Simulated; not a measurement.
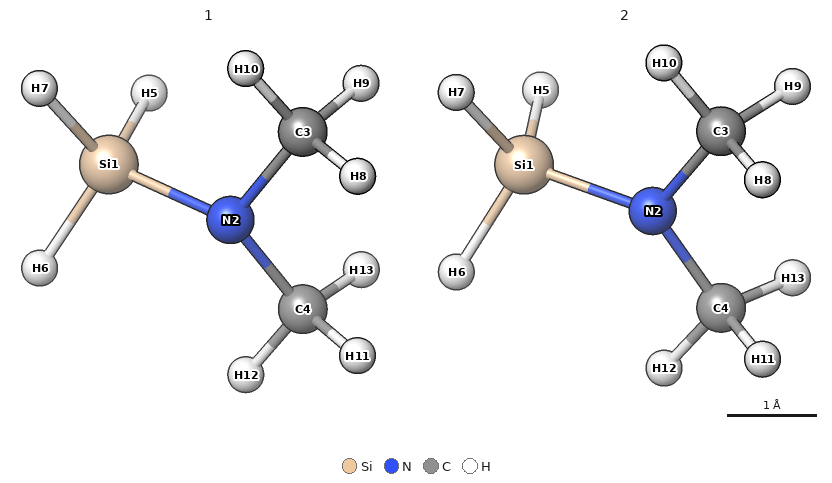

Two geometries of C₂H₉NSi, drawn at one scale. One is the start of a relaxation, the other its converged end. Style: ball-and-stick. Shown at a tilt.

Computed with RKS PBE0-D4/def2-TZVP. Set-up: force threshold 0.005 eV/Å; at most 200 steps.

Q: Which of the two is the end point?

A: Structure 2 is the relaxed one. H5 moves most after the best rigid fit: 0.28 Å. By element the largest moves are H 0.28 Å, N 0.19 Å, C 0.03 Å, Si 0.01 Å. Some distances before and after: Si1–N2 1.759 → 1.717 Å, N2–C3 1.459 → 1.442 Å, Si1–H5 1.490 → 1.497 Å, Si1–H6 1.481 → 1.487 Å. Among the angles between lasting bonds that change: Si1–N2–C3 116.1° → 120.9°, N2–Si1–H5 111.1° → 115.3°, H5–Si1–H6 109.6° → 107.2°. After 7 geometry steps the energy has fallen by 0.055 eV. The largest force component goes from 0.96 to 0.0021 eV/Å.

Timing: the PBE0-D4/def2-TZVP relaxation behind this (13 atoms in its input) took 28 s of wall time on 8 threads of Intel Xeon at 2.5 GHz. The host was shared with other jobs. The program was a development build.
